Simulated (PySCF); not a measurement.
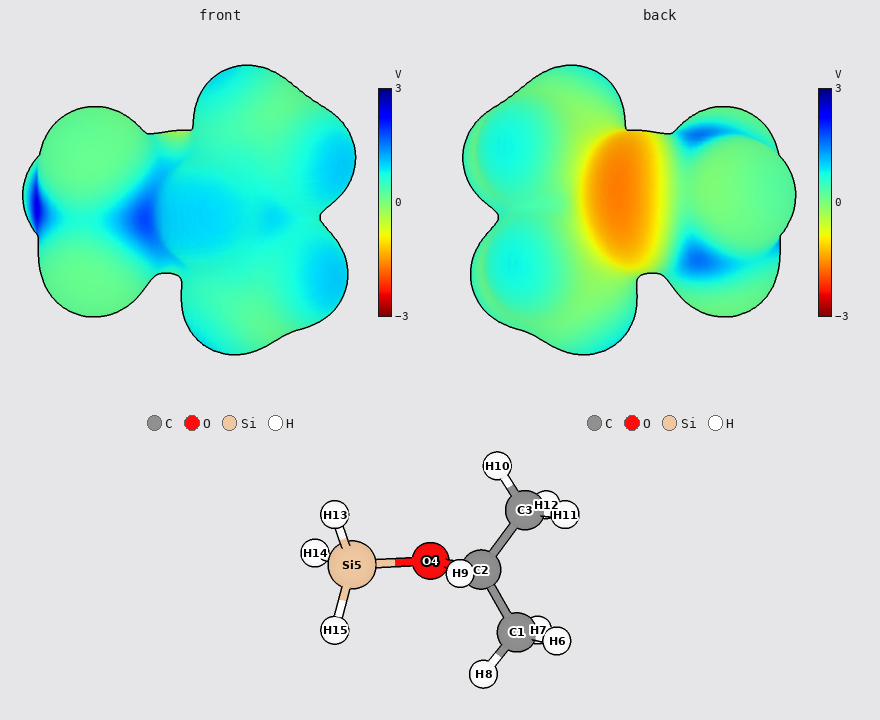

C$_{3}$H$_{10}$OSi (SMILES CC(C)O[SiH3]). The molecular electrostatic potential painted on the density surface at 0.004 e/bohr³, seen from the front and from behind; the colour scale runs from red (negative) to blue (positive). The bare structure is drawn below in the same view.

Geometry: PBE0-D3(BJ)/def2-SVP.

Computed with PBE0/pcSseg-1, SCF density, gas phase, non-relativistic in PySCF 2.14.0.

The calculation's input:

```
{"job": {"kind": "nmr", "xc": "PBE0", "basis": "pcSseg-1"}, "charge": 0, "multiplicity": 1}
C     -1.013541     1.375057     0.285254
C     -0.330688     0.028929     0.440892
C     -1.311170    -1.120829     0.571060
O      0.487264    -0.204615    -0.696192
Si     2.147363    -0.246080    -0.623054
H     -1.660952     1.594113     1.147770
H     -1.629838     1.377984    -0.626857
H     -0.268664     2.179825     0.197259
H      0.296396     0.058098     1.356570
H     -0.774701    -2.074771     0.679713
H     -1.966194    -0.986604     1.445036
H     -1.937690    -1.181811    -0.332087
H      2.618903    -1.321867     0.306543
H      2.631001    -0.517773    -2.003650
H      2.703681     1.056324    -0.134537
```

Command:

```sh
OMP_NUM_THREADS=1 python probes_run.py task.json out
```

### Where is the surface potential most negative and most positive?

The most negative region (about −1.6 V) lies over O4, the most positive (about +2.1 V) over Si5. O4 is a likely acceptor of a hydrogen bond.

### What dipole moment does the calculation give?

Its dipole moment is 1.14 D.

Timing: the PBE0/pcSseg-1 NMR shielding run behind this (15 atoms in its input) needed 17 s on one thread (processor not recorded).
